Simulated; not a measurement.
# Stretching a chain: zigzag Bi chain

Runs of a zigzag Bi chain, by PBE; each point is a run of its own. Spin–orbit coupling is left out, which changes the bands of Bi strongly.

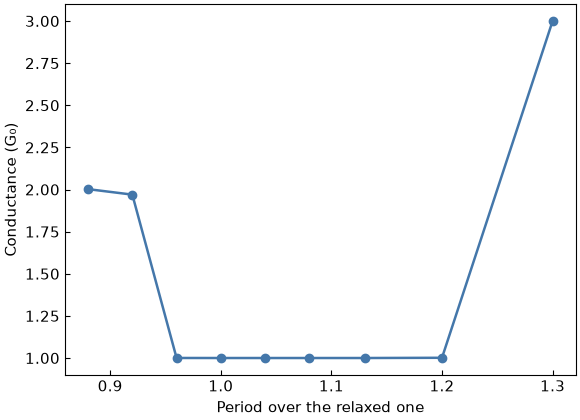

At the relaxed period the conductance is 1.00 G₀; squeezed to 0.88 of it the chain has 2.00 and drawn out to 1.30 it has 3.00. The atoms stay evenly spaced along the axis here, where a real chain might bend, pair up or break. The values count the open channels of a perfect chain, without contacts. Thermal smearing keeps some of them from being whole numbers.

| Period over the relaxed one | Conductance (G₀) |
| --- | --- |
| 0.88 | 2.00 |
| 0.92 | 1.97 |
| 0.96 | 1.00 |
| 1 | 1.00 |
| 1.04 | 1.00 |
| 1.08 | 1.00 |
| 1.13 | 1.00 |
| 1.2 | 1.00 |
| 1.3 | 3.00 |

Values given without a source come from calculations.

Wall times in the study that this comes from, which may hold more runs than are used here (SCF and transmission, PBE, spin-polarised, Bi, 2 atoms, cutoff 420 eV), all on 4 threads of AMD EPYC 7R43 (Zen 3), shared host:

| k-mesh | runs | wall time |
| --- | --- | --- |
| 1×1×22 | 1 | 4.9 min |
| 1×1×21 | 1 | 4.2 min |
| 1×1×20 | 2 | 2 to 2.3 min each |
| 1×1×19 | 1 | 2.3 min |
| 1×1×18 | 1 | 2.8 min |
| 1×1×17 | 1 | 1.8 min |
| 1×1×16 | 1 | 2.2 min |
| 1×1×15 | 1 | 1.9 min |
